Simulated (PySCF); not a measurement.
# Run report: C₄H₂N₂S, excited-state calculation

The run: excited-state calculation of C₄H₂N₂S. Method and program: TDDFT PBE0/def2-SVPD, vertical, gas phase, core orbitals frozen in the response (PySCF 2.14.0).

The geometry comes from this level: GFN2-xTB.

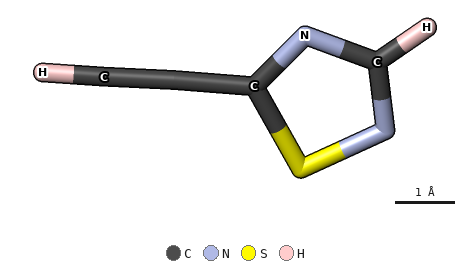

*The structure as given in the input (stick view, seen at a tilt).*

Bond lengths as drawn: C–C 1.20 to 1.39 Å, C–H 1.05 to 1.07 Å, C–N 1.30 to 1.34 Å, C–S 1.76 Å and N–S 1.62 Å.

Input file
```
{"job": {"kind": "uv", "xc": "PBE0", "basis": "def2-SVPD", "nstates": 6, "ntriplets": 2}, "charge": 0, "multiplicity": 1}
C      2.737718     0.057265     0.222018
C      1.540045     0.048876     0.116469
C      0.153051     0.082303    -0.024172
N     -0.686318    -0.853228     0.303903
C     -1.933561    -0.460295     0.020824
N     -2.117888     0.719427    -0.506824
S     -0.692426     1.473573    -0.703607
H      3.782035     0.042803     0.321569
H     -2.769094    -1.104731     0.224641
```

The first line tells a small driver script what to run in PySCF; the rest is the geometry in Å.

Launched with:
```bash
OMP_NUM_THREADS=1 python <driver script> task.json out
```

Log
```
coarse grid: 9336 points
cycle   1  E = -660.3768773515  dE =  1.454e+00  |g| = 4.207e-01  |ddm| = 1.188e+01
cycle   2  E = -660.3234462419  dE =  5.343e-02  |g| = 6.477e-01  |ddm| = 2.794e+00
cycle   3  E = -660.4154495201  dE = -9.200e-02  |g| = 1.361e-01  |ddm| = 1.525e+00
cycle   4  E = -660.4196651421  dE = -4.216e-03  |g| = 5.076e-02  |ddm| = 3.241e-01
cycle   5  E = -660.4201986130  dE = -5.335e-04  |g| = 2.320e-02  |ddm| = 1.030e-01
cycle   6  E = -660.4203289006  dE = -1.303e-04  |g| = 5.795e-03  |ddm| = 5.064e-02
cycle   7  E = -660.4203378071  dE = -8.906e-06  |g| = 1.441e-03  |ddm| = 1.427e-02
final grid: 89312 points
cycle   8  E = -660.4887694073  dE = -1.366e-05  |g| = 7.670e-03  |ddm| = 1.441e-01
cycle   9  E = -660.4887431172  dE =  2.629e-05  |g| = 1.250e-02  |ddm| = 3.646e-02
cycle  10  E = -660.4887836858  dE = -4.057e-05  |g| = 1.719e-03  |ddm| = 2.441e-02
cycle  11  E = -660.4887844632  dE = -7.774e-07  |g| = 3.531e-04  |ddm| = 3.588e-03
cycle  12  E = -660.4887844846  dE = -2.141e-08  |g| = 1.821e-04  |ddm| = 9.014e-04
cycle  13  E = -660.4887844923  dE = -7.729e-09  |g| = 5.773e-05  |ddm| = 3.545e-04
cycle  14  E = -660.4887844931  dE = -8.264e-10  |g| = 1.572e-05  |ddm| = 1.402e-04
```

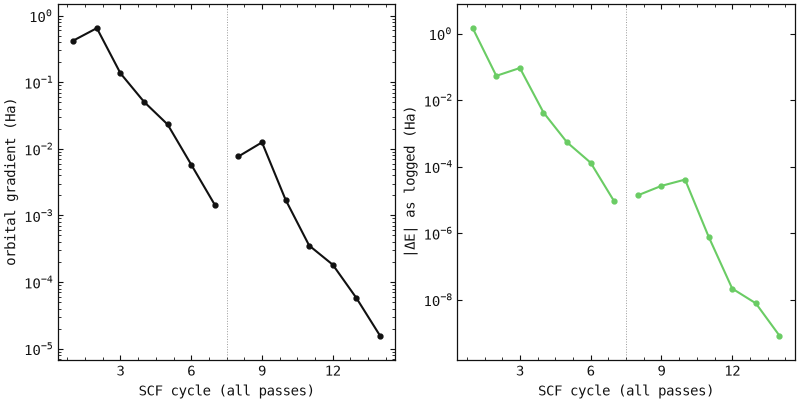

*Convergence of the self-consistent field: orbital gradient and size of the energy change against the SCF cycle. The dotted line marks the change from a coarse to the final integration grid.*

The first 7 cycles use a coarse grid, the final grid takes over at cycle 8, and the field converges after 14 cycles in all.

```
converged SCF energy = -660.4887844931

Static polarisability (au): isotropic 77.234, principal 44.572 72.698 114.433

Singlet excitations
state   eV       nm        f      main configurations
  1   4.6427    267.1   0.00157   H-1->L 0.97
  2   4.8374    256.3   0.18415   H->L 0.91
  3   4.8465    255.8   0.00023   H-2->L 0.97
  4   5.7807    214.5   0.05148   H-3->L 0.86
  5   5.8585    211.6   0.00014   H->L+1 0.92
  6   5.9617    208.0   0.00113   H-4->L 0.77, H->L+2 0.14

Triplet excitations (Tamm-Dancoff, eV): 3.2305 4.2253
```

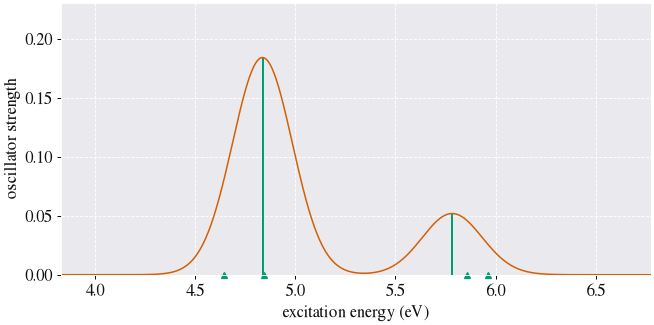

*Computed excitations as sticks (degenerate states added up, dark ones marked on the axis), with a Gaussian envelope of 0.35 eV full width at half maximum, scaled to the tallest.*

Of the 6 states the lowest lies at 4.64 eV (f = 0.002); the strongest line is at 4.84 eV, or 256 nm (f = 0.184).

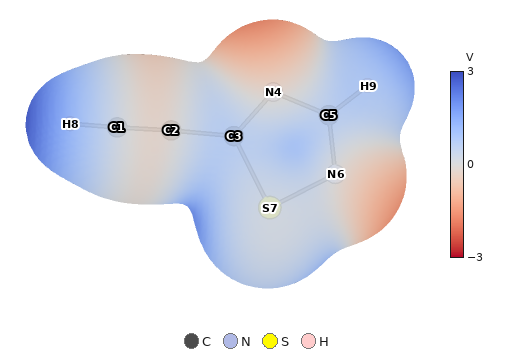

*The molecular electrostatic potential painted on the density surface at 0.004 e/bohr³, seen at a tilt; red is negative and blue positive.*

A positive charge is drawn to the negative regions and a negative charge to the positive ones. Its dipole moment is 1.74 D.

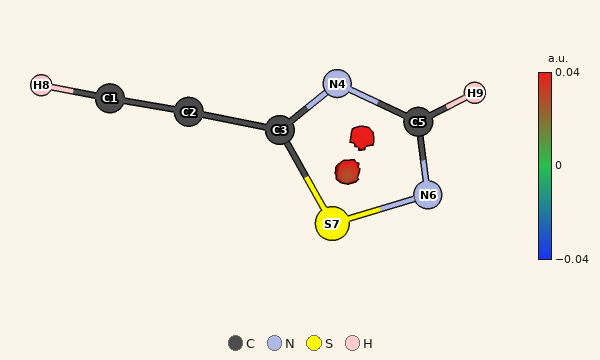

*Non-covalent interaction (NCI) plot: the surface where the reduced density gradient is 0.6, for densities under 0.05 a.u., coloured by sign(λ₂)ρ; seen at a tilt.*

Summary

```csv
quantity,value
outcome,converged
total energy,−660.488784 hartree
HOMO,−7.76 eV
LUMO,−2.26 eV
dipole moment,1.74 D
mean polarisability,77.23 a.u.
lowest singlet excitation,4.64 eV
hardware,"1 CPU thread, shared host"
wall time,18 s
peak memory,0.7 GiB
```

Hardware: one thread of Arm Neoverse V1. The machine was shared with other jobs.
